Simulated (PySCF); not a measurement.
**C4H8SSe: a tour of settings**

Which settings matter for C4H8SSe (`CSCC(C)=[Se]`), and how do bad ones show?

The runs use PySCF 2.14.0, with density-fitted response routines of our own; the level of theory stands in each step. All values are computed, except where a source is named. Atoms count from 0, in the outputs and in this text.

### 1 The molecule as given

14 atoms, charge 0, multiplicity 1; geometry from: GFN2-xTB.

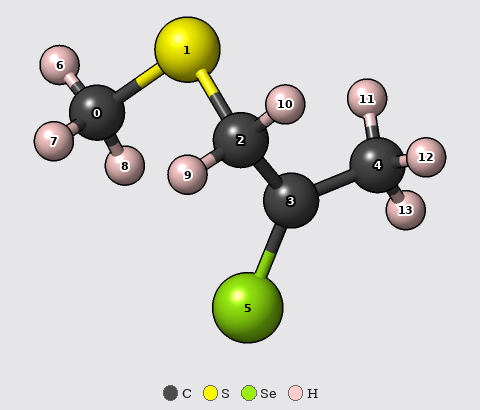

As it starts; carbon dark grey, sulfur yellow, selenium green, hydrogen pink, atoms numbered.

### 2 Ultraviolet spectrum: OLYP/6-31G

The job: settings as JSON, then the geometry in Å.

```
{"job": {"kind": "uv", "xc": "OLYP", "basis": "6-31G", "nstates": 25, "ntriplets": 5, "tda": false, "scf": {"conv": 1e-06, "level_shift": 0.3}}, "charge": 0, "multiplicity": 1}
C     -2.192965     0.007108    -0.603287
S     -1.035243     1.311863    -0.121429
C      0.024693     0.374894     1.061060
C      0.902998    -0.543784     0.303594
C      2.045495     0.078820    -0.414076
Se     0.562168    -2.283139     0.221300
H     -2.890758     0.457510    -1.301043
H     -2.719716    -0.353386     0.275812
H     -1.656775    -0.805413    -1.088028
H     -0.638479    -0.145934     1.750717
H      0.589673     1.147302     1.583338
H      1.693409     0.906914    -1.030155
H      2.751968     0.491703     0.308119
H      2.562855    -0.644931    -1.038254
```

With the program's defaults for keys left out, this is: TDDFT OLYP/6-31G, vertical, gas phase, core orbitals frozen in the response.

Command:

```console
OMP_NUM_THREADS=1 python probes_run.py task.json out
```

This one command runs all jobs of the session in turn.

Output:

```text
final grid: 112632 points
cycle   1  E = -2957.0121567192  dE = -3.663e-01  |g| = 6.112e-01  |ddm| = 3.536e+00
cycle   2  E = -2957.0058431318  dE =  6.314e-03  |g| = 7.700e-01  |ddm| = 1.981e+00
cycle   3  E = -2957.1054106440  dE = -9.957e-02  |g| = 3.268e-01  |ddm| = 5.949e-01
cycle   4  E = -2957.1340112290  dE = -2.860e-02  |g| = 1.158e-01  |ddm| = 4.171e-01
cycle   5  E = -2957.1374942084  dE = -3.483e-03  |g| = 4.728e-02  |ddm| = 1.312e-01
cycle   6  E = -2957.1383157178  dE = -8.215e-04  |g| = 1.620e-02  |ddm| = 5.573e-02
cycle   7  E = -2957.1384365561  dE = -1.208e-04  |g| = 8.760e-03  |ddm| = 1.998e-02
cycle   8  E = -2957.1384713589  dE = -3.480e-05  |g| = 5.595e-03  |ddm| = 1.099e-02
cycle   9  E = -2957.1384839909  dE = -1.263e-05  |g| = 3.867e-03  |ddm| = 6.216e-03
cycle  10  E = -2957.1384898239  dE = -5.833e-06  |g| = 2.552e-03  |ddm| = 3.826e-03
cycle  11  E = -2957.1384920954  dE = -2.271e-06  |g| = 1.819e-03  |ddm| = 2.563e-03
cycle  12  E = -2957.1384932119  dE = -1.117e-06  |g| = 1.310e-03  |ddm| = 1.622e-03
cycle  13  E = -2957.1384937688  dE = -5.569e-07  |g| = 9.207e-04  |ddm| = 1.118e-03
level shift removed, Fock matrix diagonalised once more
converged SCF energy = -2957.1384937688

Static polarisability (au): isotropic 80.574, principal 55.752 79.385 106.587

Singlet excitations
state   eV       nm        f      main configurations
  1   2.0445    606.4   0.00121   H->L 1.00
  2   2.7285    454.4   0.01715   H-1->L 0.99
  3   4.8584    255.2   0.16661   H-2->L 0.52, H-3->L 0.43
  4   5.2660    235.4   0.08253   H-3->L 0.54, H-2->L 0.35
  5   5.4419    227.8   0.03983   H->L+1 0.92
  6   5.9566    208.1   0.00227   H->L+2 0.60, H->L+3 0.32
  7   5.9684    207.7   0.01371   H-4->L 0.88
  8   6.2063    199.8   0.01774   H->L+3 0.64, H->L+2 0.30
  9   6.3312    195.8   0.00103   H-1->L+1 0.66, H-5->L 0.32
 10   6.3660    194.8   0.01665   H-5->L 0.62, H-1->L+1 0.30
 11   6.6173    187.4   0.02031   H-1->L+2 0.83, H-1->L+3 0.11
 12   6.6954    185.2   0.02864   H-6->L 0.92
 13   6.8630    180.7   0.01681   H->L+4 0.96
 14   7.2230    171.7   0.00442   H-1->L+3 0.65, H-2->L+1 0.17, H-1->L+2 0.09
 15   7.3084    169.6   0.05761   H-2->L+1 0.71, H-1->L+3 0.14
 16   7.4181    167.1   0.01078   H->L+5 0.96
 17   7.5940    163.3   0.00146   H-7->L 0.51, H-8->L 0.30, H-1->L+4 0.14
 18   7.6214    162.7   0.00413   H-1->L+4 0.76, H-8->L 0.10
 19   7.7207    160.6   0.01990   H-2->L+2 0.77
 20   7.7500    160.0   0.02638   H->L+6 0.91
 21   7.7948    159.1   0.03975   H-8->L 0.50, H-7->L 0.30
 22   7.9047    156.8   0.00667   H-2->L+3 0.88
 23   8.0426    154.2   0.00733   H->L+7 0.98
 24   8.1411    152.3   0.01983   H-1->L+5 0.98
 25   8.2552    150.2   0.00850   H-9->L 0.89

Triplet excitations (Tamm-Dancoff, eV): 1.6222 2.4511 2.8289 4.6423 5.3403
```

It took 27 s on 1 thread of Arm Neoverse V1, shared host.

Frontier orbitals and where they lie:

```
orbital     eV                       atoms
 HOMO−3  -7.67  S1 44 %, Se5 12 %, C0 11 %
 HOMO−2  -6.44   Se5 58 %, C3 23 %, S1 8 %
 HOMO−1  -5.41            S1 81 %, Se5 6 %
   HOMO  -4.68                    Se5 87 %
   LUMO  -2.85   C3 47 %, Se5 36 %, S1 9 %
 LUMO+1   0.72   S1 43 %, C2 25 %, C0 18 %
 LUMO+2   1.10  Se5 36 %, C3 22 %, S1 12 %
```

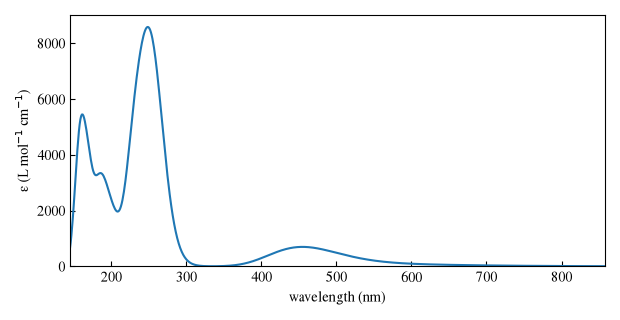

Absorption spectrum: each of the 25 states is a Gaussian band of 0.4 eV half-width at 1/e. Beyond the last state computed it falls off for lack of states.

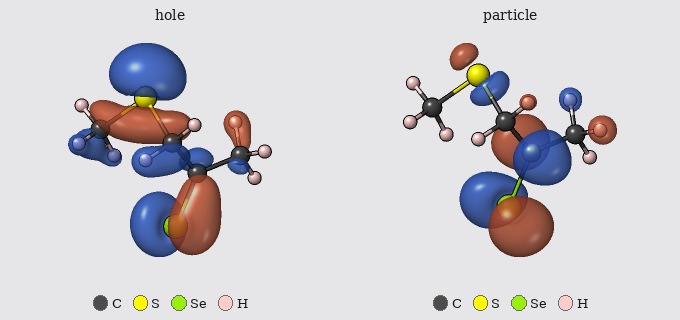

Leading natural transition orbitals of singlet state 3: the electron leaves the hole (left) for the particle orbital (right).

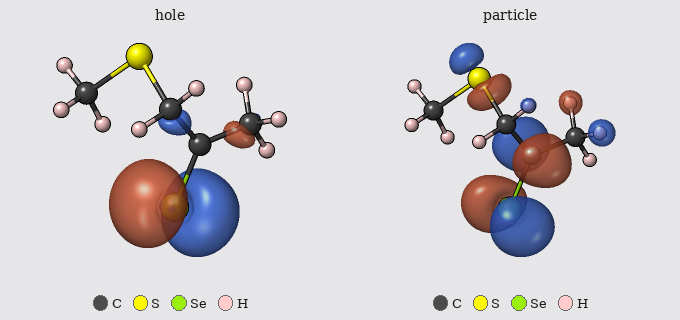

Leading natural transition orbitals of singlet state 1: the electron leaves the hole (left) for the particle orbital (right).

Ground-state properties from the same run:

| property | computed |
| --- | --- |
| dipole moment (D) | 1.42 |
| polarisability (Å³) | 11.94 |
| HOMO–LUMO gap (eV) | 1.83 |
| −ε(HOMO) (eV) | 4.68 |

Orbitals, density, ELF and potential are computed afterwards from the orbital file.

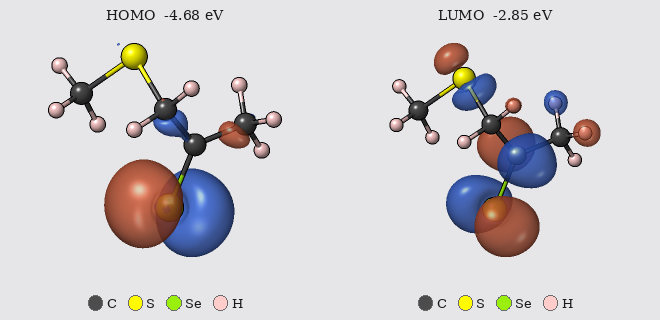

OLYP/6-31G orbitals near the gap, drawn at the value that encloses 70 % of each; the two colours are the two signs.

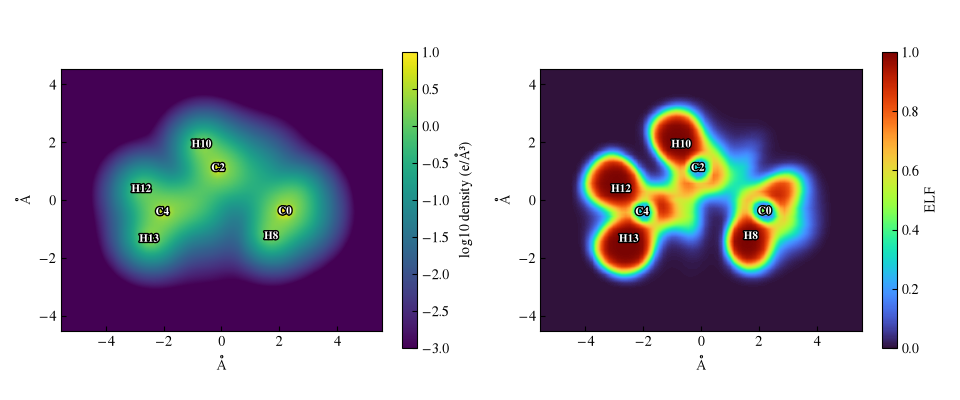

Density (left) and ELF (right) in a plane through or near 7 of the atoms.

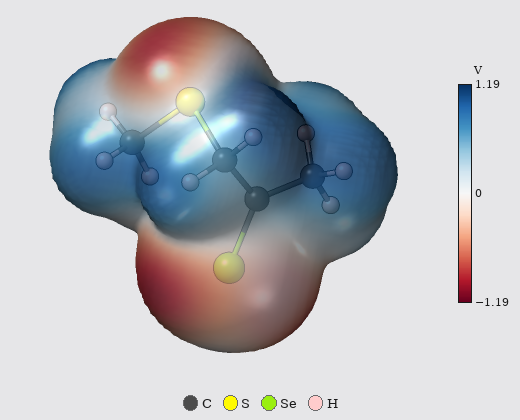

Electrostatic potential on the surface of density 0.002 e/bohr³; red is low, blue high. It runs from -1.02 V near Se5 to 1.19 V near H10.

### 3 NMR shieldings: WP04/STO-3G

Settings changed since step 2:

```diff
@@ -1,2 +1,2 @@
-{"job": {"kind": "uv", "xc": "OLYP", "basis": "6-31G", "nstates": 25, "ntriplets": 5, "tda": false, "scf": {"conv": 1e-06, "level_shift": 0.3}}, "charge": 0, "multiplicity": 1}
+{"job": {"kind": "nmr", "xc": "WP04", "basis": "STO-3G", "pop": false}, "charge": 0, "multiplicity": 1}
 C     -2.192965     0.007108    -0.603287
```

With the program's defaults for keys left out, this is: GIAO WP04/STO-3G NMR shielding, non-relativistic, gas phase.

Output:

```text
coarse grid: 54144 points
cycle   1  E = -2943.9294778305  dE = -2.794e+00  |g| = 5.217e-01  |ddm| = 4.764e+00
cycle   2  E = -2943.4313354230  dE =  4.981e-01  |g| = 1.186e+00  |ddm| = 3.450e+00
cycle   3  E = -2944.1202970947  dE = -6.890e-01  |g| = 1.101e-01  |ddm| = 2.218e+00
cycle   4  E = -2944.1281866590  dE = -7.890e-03  |g| = 3.524e-02  |ddm| = 4.083e-01
cycle   5  E = -2944.1288021768  dE = -6.155e-04  |g| = 1.532e-02  |ddm| = 1.156e-01
cycle   6  E = -2944.1288898203  dE = -8.764e-05  |g| = 4.324e-03  |ddm| = 2.683e-02
cycle   7  E = -2944.1288954593  dE = -5.639e-06  |g| = 1.328e-03  |ddm| = 5.584e-03
final grid: 112632 points
cycle   8  E = -2944.1288997543  dE =  5.144e-06  |g| = 3.880e-03  |ddm| = 8.992e-03
cycle   9  E = -2944.1288567545  dE =  4.300e-05  |g| = 1.128e-02  |ddm| = 2.449e-02
cycle  10  E = -2944.1289056841  dE = -4.893e-05  |g| = 1.656e-04  |ddm| = 1.787e-02
cycle  11  E = -2944.1289056992  dE = -1.513e-08  |g| = 1.689e-05  |ddm| = 4.343e-04
cycle  12  E = -2944.1289056993  dE = -1.028e-10  |g| = 2.185e-06  |ddm| = 2.739e-05
converged SCF energy = -2944.1289056993

GIAO shielding tensors (ppm)
atom      isotropic    diamagn.    paramagn.     s11        s22        s33       span
  0 C      205.705     248.900     -43.195    195.190    197.910    224.015     28.825
  1 S      580.691    1043.135    -462.444    377.293    627.589    737.190    359.898
  2 C      181.997     249.464     -67.468    161.583    190.193    194.214     32.631
  3 C       26.544     254.206    -227.663   -145.198     28.428    196.401    341.599
  4 C      194.614     245.703     -51.089    180.337    186.266    217.241     36.904
  5 Se     800.395    2977.119   -2176.723  -1506.969   1477.938   2430.216   3937.185
  6 H       31.952      29.865       2.087     26.343     28.491     41.022     14.679
  7 H       32.047      31.071       0.976     27.387     29.303     39.451     12.064
  8 H       32.530      32.711      -0.181     26.437     33.515     37.640     11.203
  9 H       30.099      32.585      -2.486     26.693     28.201     35.403      8.710
 10 H       29.918      31.714      -1.795     25.687     27.495     36.573     10.885
 11 H       30.033      30.879      -0.847     24.809     30.995     34.295      9.486
 12 H       30.471      29.645       0.826     25.959     28.403     37.051     11.091
 13 H       29.952      29.947       0.005     25.054     29.213     35.588     10.534
```

Run time: 10 s. Hardware: 1 thread of Arm Neoverse V1, shared host.

The references, computed at this level on geometries of the same kind, shield at (ppm): 1H TMS 32.96, 13C TMS 227.8. Their shielding less the atom's gives the shift. The references are single molecules in the gas phase. Atoms listed in one row are averaged.

```csv
atoms,environment,σ (ppm),δ (ppm)
C3,carbon double-bonded to a heavier main-group atom,26.5,201.2
C2,sp3 CH2 bonded to S,182.0,45.8
C4,methyl carbon,194.6,33.2
C0,methyl carbon bonded to S,205.7,22.1
"H9, H10",hydrogen on an sp3 CH2 bonded to S,30.01,2.95
"H11, H12, H13",hydrogen on a methyl carbon,30.15,2.81
"H6, H7, H8",hydrogen on a methyl carbon bonded to S,32.18,0.78
S1,sulfide sulfur,581,–
Se5,selenium bonded to C,800,–
```

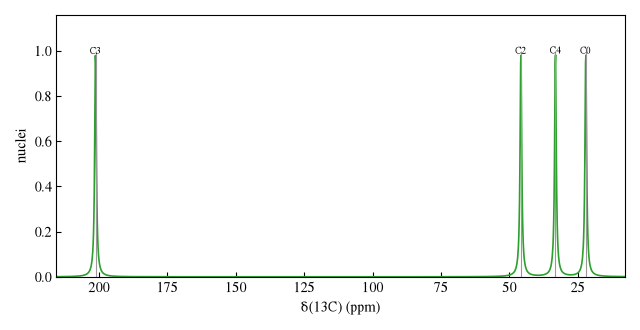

13C lines at the computed shifts, without couplings. Lines are broadened to a width of 0.72 ppm (Lorentzian).

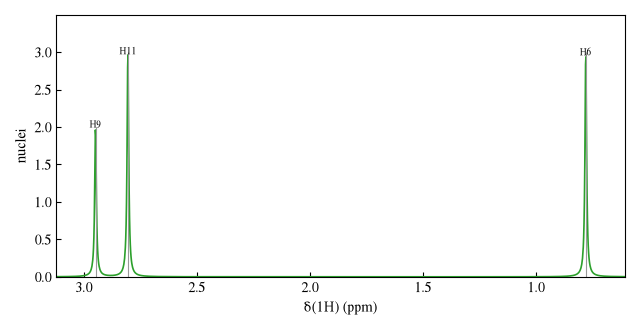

1H lines at the computed shifts, without couplings. Lines are broadened to a width of 0.01 ppm (Lorentzian).

[end of part 1 of 2]
